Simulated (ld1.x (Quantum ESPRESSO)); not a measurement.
```yaml
element: neodymium
generator: ld1.x (Quantum ESPRESSO) 7.5
type: PAW
functional: PBEsol
relativity: scalar-relativistic
frozen_core: [Xe]
valence_charge: 6
reference_configuration: 4f4 5d0 6s0 6p0 (charge +2)
partial_waves: 6s (bound, empty): rcutus 2.58 bohr; 6s channel at -0.5 Ry: rcutus 2.58 bohr; 6p (bound, empty): rcutus 4.30 bohr; 6p channel at 0.05 Ry: rcutus 4.30 bohr; 5d (bound, empty): rcutus 2.10 bohr; 5d channel at 1.05 Ry: rcutus 2.10 bohr; 4f (bound): rcutus 1.00 bohr; 4f channel at 4.2 Ry: rcutus 1.00 bohr
local_potential: all-electron potential smoothed inside 2.90 bohr (lloc = -1)
core_correction: Bessel-smoothed model core inside 0.55 bohr
augmentation_charge: GAUSS, radius 0.65 bohr
```

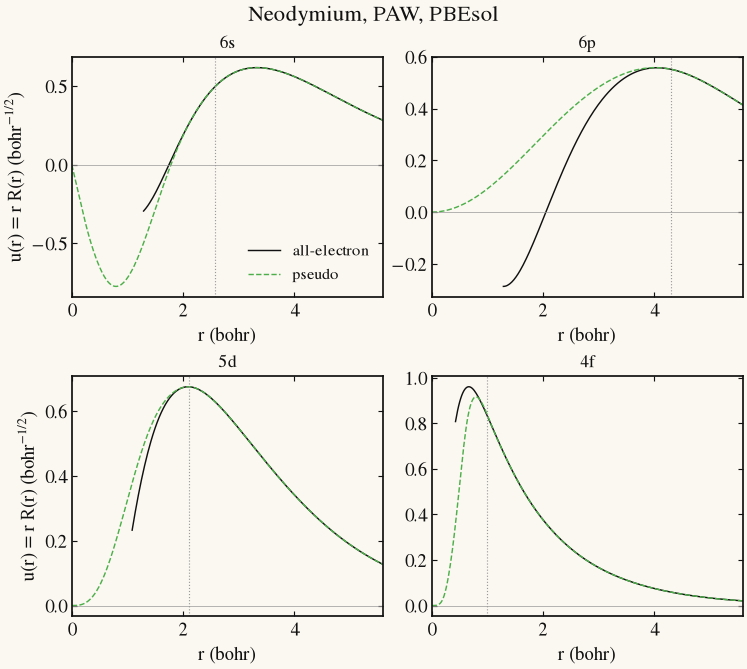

Pseudo-waves (dashed) against the all-electron radial functions (solid). Dotted lines mark the matching radii. The all-electron curves start outside the innermost oscillations, which aren't drawn.

Pseudo-waves: 6s has a node at about 1.8 bohr; 6p has no node; 5d has no node; 4f has no node. The node in 6s is a flaw: the lowest valence state of a channel should be nodeless.

* Cutoffs needed: 140 Ry and 230 Ry (the cutoffs, on a coarse ladder, from which the occupation-weighted sum of valence levels, in a spherical-Bessel basis at the reference potential, stays within 10 and 1 mRy of its value at 400 Ry)
* Ghost test: ghost state below the valence levels: s at -54.8 eV (spherical-Bessel basis up to 400 Ry, 20 bohr box)
* Configuration tests: test run stopped at test 4 of 7 (negative rho), 2 before it not solved
* Lowest eigenvalue of the overlap operator: 0.069 (s channel)

The calculation behind this took 1.7 s of wall time on one thread (processor not recorded).
